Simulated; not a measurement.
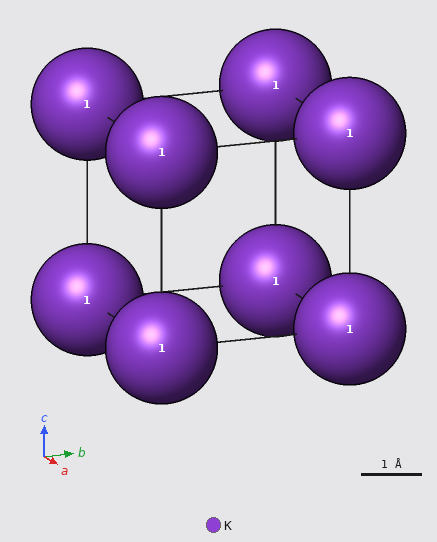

**Figure 1.** The input geometry (spheres-only view of the cell of the calculation, seen slightly off an axis; atoms are numbered from 1 in the order of the input). An atom can appear more than once, as a periodic image.

## Single-point calculation of K

System: K (Pm-3m, 1 atom in the cell).
Method: DFT, PBEsol, plane waves, PAW, no spin polarisation.

Figures and captions count atoms from 1; the log counts them from 0 in places.

Input file:
```yaml
crystal:
  lattice:
    - [3.4215185623, 0.0, 0.0]
    - [0.0, 3.4215185623, 0.0]
    - [0.0, 0.0, 3.4215185623]
  atoms:
    - { symbol: K, position: [0.0, 0.0, 0.0] }
kpoints:
  mp_grid: { grid: [9, 9, 9] }
scf:
  occupations: { method: fermi_dirac, width: 0.1 }
hamiltonian:
  xc: pbesol
  pseudopotentials: { kind: paw }
output:
  forces: true
  stress: true
  eigenvalues: true
  populations: true
  write_density: true
  write_potential: true
  elf: true
  volumetric_format: npy
basis:
  ecutwfc: "550 eV"
```

Machine: 1 thread of Arm Neoverse V2, 112 GiB of memory available, shared host.

Launch command:
```bash
dft run input.yaml --threads 1 --pin off --max-ram 2048MiB --backend cpu --events-out ev --progress --plain --runs-dir out
```

The program's output:
```
Engine: dft, aarch64-unknown-linux-gnu
Pseudopotentials: kind: paw
Pseudopotential: K, paw, valence charge 9, recommended cutoff 420 eV (normal), K.paw
Functional definition: PBEsol
  exchange = pbesol_x
  correlation = pbesol_c
Crystal: 1 atoms, lattice volume = 40.055 Å³
Basis set: ecut = 550 eV, 1189 PW (Γ), exchange–correlation on 54×54×54 points (8 copies of the dense FFT grid, shifted against one another)
Bands: 9, of which v1, the nominal top of the filled ones, is band 5 counted from 1 (4 counted from 0)
Symmetry: 48 space group operations
Space group: Pm-3m (ITA 221), of the structure as read, at distance tolerance 3.4e-5 Å
k-points: 35 of 729
Non-local potential: K, projectors of the file, l = 0: 3, l = 1: 2, l = 2: 2
PAW form: soft (Blöchl's): semilocal exchange-correlation on the pseudo side does not see the compensation charge
PAW frozen core: K, regenerated for the run's functional, and the local potential with it (the file was generated under x = pbe(κ = 0.804, μ = 0.2195149727645171), c = pbe(β = 0.06672455060314922))
PAW one-centre angular grid: K, 110 points (default); XC on 64 Gauss nodes
Initial density: superposition of atomic densities (neutral atoms: chi_scale 0, normalization atom), corrected by the library's trained network
Initial wavefunctions: pseudopotential atomic-orbital guess
Functional: x = pbesol(κ = 0.804, μ = 0.12345679012345678), c = pbesol(β = 0.046)
SCF iter   1: F=—  HF=-1515.519164 eV  |F-HF|=—  |Δ(HF+E_count)|=         —  Δρ=2.18e-3  dr2=2.19e-3  ethr=1.77e-3  ⟨swp⟩=5.4  Hψ=2345  notcnv=0
preconditioner: auto → none  [metal: Δε(μ)=0.124 eV  Ē_g=4.747 eV  σ=0.100 eV  W_gap=0.29  n_scr=6 (ndim 8)  ℏωp=5.9 eV  f_vac=0.000  D(μ)=1.04/eV (n_scr^D=6)  sad-step TF]
SCF iter   2: F=—  HF=-1515.518493 eV  |F-HF|=—  |Δ(HF+E_count)|=   6.71e-4  Δρ=1.24e-3  dr2=8.60e-4  ethr=2.44e-5  ⟨swp⟩=2.0  Hψ=704  notcnv=0
SCF iter   3: F=—  HF=-1515.518131 eV  |F-HF|=—  |Δ(HF+E_count)|=   3.62e-4  Δρ=2.61e-4  dr2=1.58e-5  ethr=9.56e-6  ⟨swp⟩=2.3  Hψ=472  notcnv=0
SCF iter   4: F=—  HF=-1515.518128 eV  |F-HF|=—  |Δ(HF+E_count)|=   3.13e-6  Δρ=4.20e-5  dr2=6.91e-7  ethr=1.76e-7  ⟨swp⟩=2.0  Hψ=443  notcnv=0
iter 5 did not close the SCF: its close was put off for the readings that it lacked (scf_convergence_deferred on its scf_iter line)
SCF iter   5: F=-1515.518128 eV  HF=-1515.518128 eV  |F-HF|=1.21e-8  |Δ(HF+E_count)|=   2.23e-7  Δρ=8.06e-6  dr2=2.38e-8  ethr=7.68e-9  ⟨swp⟩=2.5  Hψ=475  notcnv=0
SCF iter   6: F=-1515.518128 eV  HF=-1515.518128 eV  |F-HF|=9.09e-13  |Δ(HF+E_count)|=   5.08e-9  Δρ=2.35e-7  dr2=2.14e-11  ethr=2.64e-10  ⟨swp⟩=4.6  Hψ=1516  notcnv=0
SCF 1 converged in 6 iterations: F = -1515.518128 eV  dr2 = 2.14e-11
  greatest PAW one-centre occupation: 0.988 electrons in one spin orbital (limit 2), on the K atom at site 0 (counted from 0), in its partial waves of l = 0
```

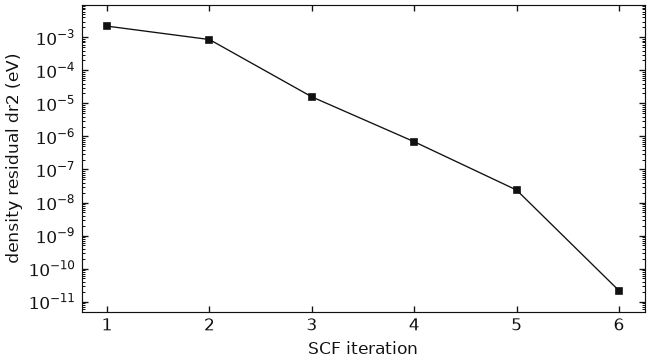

**Figure 2.** Convergence of the self-consistent field: density residual dr2 against the SCF iteration. The residual falls at every step.

```
SCF converged after 6 iterations
Free energy (F): -1515.518128 eV
Harris-Foulkes:  -1515.518128 eV  (|F-HF|=9.09e-13)
Internal energy: -1515.483483 eV  (E = F + TS)
E sigma→0 (E₀):  -1515.500805 eV
Entropy (-TS):   -0.034645 eV (-34.645 meV/atom)
Fermi energy:    5.116239 eV
--- Per-component energies (eV) ---
  E_band       = -113.801812
  E_kinetic    = 254.079292
  E_local      = -621.272776  (includes V_loc(G=0)·N_el)
  E_nonlocal   = 14.367226
  E_hartree    = 215.966858
  E_xc         = -133.079109
  E_vxc        = -163.180751  (∫ρ·V_xc dr)
  E_paw        = -762.045616  (= ΣΔE_a)
  E_vpaw       = -29.728618  (= ΣTr[D̂ρ^β])
  E_aug_tail   = -0.000001  (compensation charges beyond the density's cutoff)
  E_ewald      = -483.607241
  E_core_change = 0.107885  (= ΣΔE_core)
  E_smearing   = -0.034645  (= −TS)
  E_closure    = -0.000000  (closes the sum)
  Σ components = -1515.518128   (vs F -1515.518128, Δ=0.00e0)
--- Forces (eV/Å), atoms counted from 1 ---
  atom   1  K     -0.00000000     0.00000000     0.00000000
  max |Σ_I F_I| component: 2.57e-34 eV/Å
--- Stress (GPa, compression-positive) ---
        6.016655      -0.000000       0.000000
       -0.000000       6.016655       0.000000
        0.000000       0.000000       6.016655
  P = ⅓ Tr σ = 6.0167 GPa (60.167 kbar)
--- Band table (eV; the first three rows and the last of 35) ---
  k-point 0: bands = ["-27.1421", "-10.3926", "-10.3926", "-10.3926", "2.0882", "7.7326", "7.7326", "12.8075", "12.8075"]
  k-point 1: bands = ["-27.1342", "-10.4750", "-10.3855", "-10.3855", "2.2963", "7.7932", "7.8171", "12.3263", "12.3263"]
  k-point 2: bands = ["-27.1140", "-10.6771", "-10.3676", "-10.3676", "2.8817", "7.7433", "8.0480", "11.5267", "11.5267"]
  k-point 34: bands = ["-26.9525", "-10.8326", "-10.8283", "-10.8283", "6.7392", "7.0709", "7.0709", "10.8884", "12.5889"]
--- Löwdin populations: 1 site ---
  site symbol       q [e]
     0      K      8.9071
  spilling = 0.010319 (of n_electrons = 9.000000)
```

File populations.tsv:
```
# site	symbol	l	j	q
# orbitals = lowdin
# n_electrons = 9.000000
# spilling = 0.010319
0	K	0_3S	-	1.979193
0	K	0_4S	-	0.937593
0	K	1_3P	-	5.990347
```

File rho_z.tsv:
```
# z_ang	rho[e/angstrom^3]
# format = dft-planar-average/11
# lattice	3.421518562	0.000000000	0.000000000
# lattice	0.000000000	3.421518562	0.000000000
# lattice	0.000000000	0.000000000	3.421518562
# sites	1
# site	19	0.000000000	0.000000000	0.000000000
0.000000	6.114956e-1
0.126723	5.936137e-1
0.253446	5.393388e-1
0.380169	4.521765e-1
0.506892	3.467248e-1
0.633615	2.445916e-1
0.760337	1.627439e-1
0.887060	1.067146e-1
1.013783	7.282674e-2
1.140506	5.398705e-2
1.267229	4.400119e-2
1.393952	3.890592e-2
1.520675	3.646213e-2
1.647398	3.549466e-2
1.774121	3.549466e-2
1.900844	3.646213e-2
2.027567	3.890592e-2
2.154289	4.400119e-2
2.281012	5.398705e-2
2.407735	7.282674e-2
2.534458	1.067146e-1
2.661181	1.627439e-1
2.787904	2.445916e-1
2.914627	3.467248e-1
3.041350	4.521765e-1
3.168073	5.393388e-1
3.294796	5.936137e-1
```

File v_z.tsv:
```
# z_ang	v_es[eV]	v_tot[eV]
# format = dft-planar-average/11
# xc	pbesol
# density_cutoff_ev	2200
# datasets	K=:simpson_from_first_knot:soft:shift=-322793
# lattice	3.421518562	0.000000000	0.000000000
# lattice	0.000000000	3.421518562	0.000000000
# lattice	0.000000000	0.000000000	3.421518562
# sites	1
# site	19	0.000000000	0.000000000	0.000000000
0.000000	-4.382171e0	-1.459286e1
0.126723	-4.135417e0	-1.424393e1
0.253446	-3.407360e0	-1.322215e1
0.380169	-2.241014e0	-1.159979e1
0.506892	-7.378849e-1	-9.524666e0
0.633615	9.193243e-1	-7.229432e0
0.760337	2.484110e0	-5.019229e0
0.887060	3.743276e0	-3.167767e0
1.013783	4.631827e0	-1.795727e0
1.140506	5.249058e0	-8.244770e-1
1.267229	5.700865e0	-1.454472e-1
1.393952	6.023982e0	2.958373e-1
1.520675	6.233727e0	5.030174e-1
1.647398	6.337065e0	5.470633e-1
1.774121	6.337065e0	5.470633e-1
1.900844	6.233727e0	5.030174e-1
2.027567	6.023982e0	2.958373e-1
2.154289	5.700865e0	-1.454472e-1
2.281012	5.249058e0	-8.244770e-1
2.407735	4.631827e0	-1.795727e0
2.534458	3.743276e0	-3.167767e0
2.661181	2.484110e0	-5.019229e0
2.787904	9.193243e-1	-7.229432e0
2.914627	-7.378849e-1	-9.524666e0
3.041350	-2.241014e0	-1.159979e1
3.168073	-3.407360e0	-1.322215e1
3.294796	-4.135417e0	-1.424393e1
```

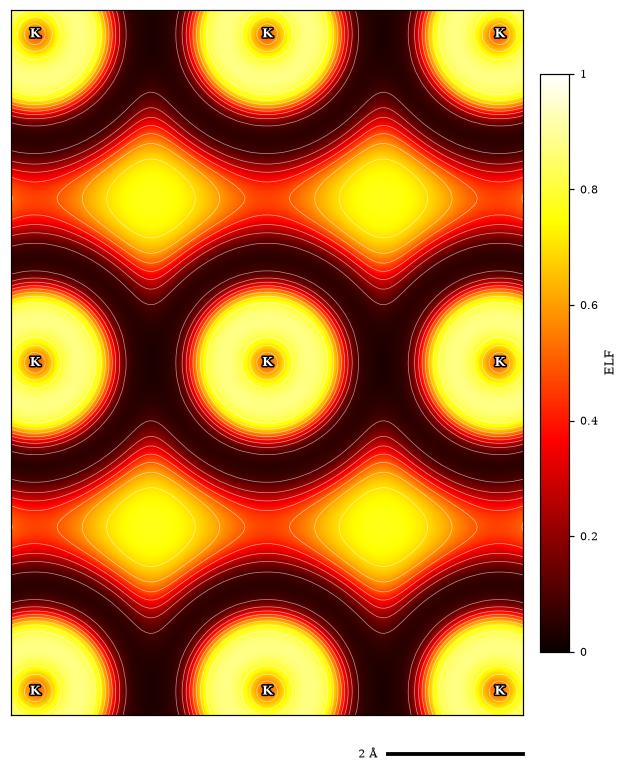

**Figure 3.** Electron localisation function on the (110) plane of the conventional cell. Atoms in the plane: K. K–K (3.42 Å): the ELF is about 0 at the midpoint; no localised pair between them.  The strong features right at K lie inside the PAW spheres (semicore, d or f shells) and say nothing about bonding. In a PAW calculation such maps are meaningful between the atoms, not at the nuclei.

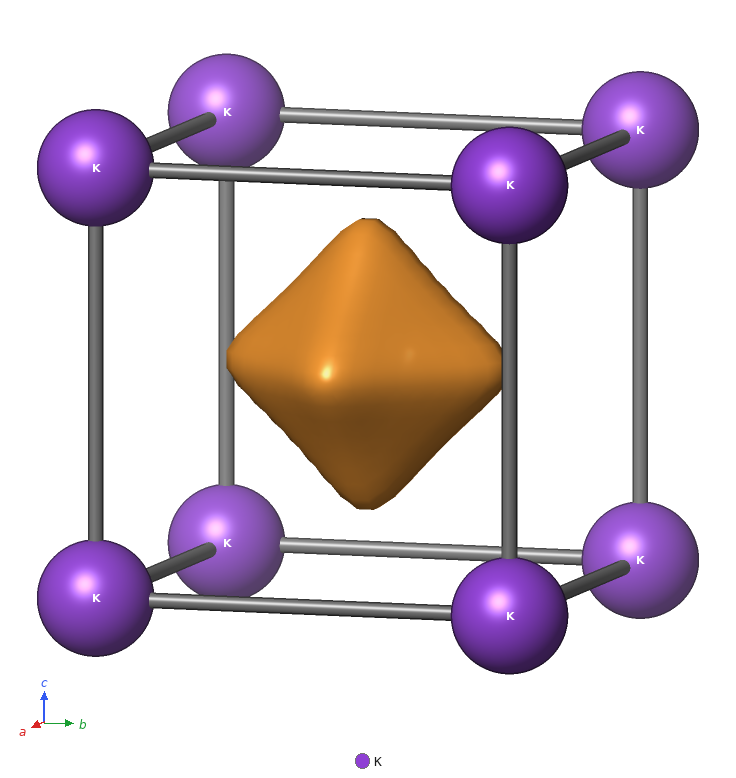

**Figure 4.** Isosurface of the electron localisation function at 0.55 (orange), seen slightly off an axis. Core shells and regions of very low density are left out. Sticks mark near contacts. The outline is the cell set on symmetry axes. Along the contacts the grid gives the following. K–K (3.42 Å): the ELF is about 0 at the midpoint; no shared electron pair.

Key numbers:

| quantity | value |
| --- | --- |
| outcome | converged |
| space group (tolerance 0.01 Å) | Pm-3m (221) |
| electrons treated | 9 |
| free energy | −1515.5181 eV |
| Fermi energy | 5.116 eV |
| pressure | 6.02 GPa |
| largest force (length of the vector) | under 0.001 eV/Å |
| wall time | 1.4 s |
| peak memory | 0.28 GiB |

Settings chosen away from the usual ones: basis.ecutwfc = "550 eV". The cell is under a pressure of 6.0 GPa at this level, so it is not at its equilibrium volume.
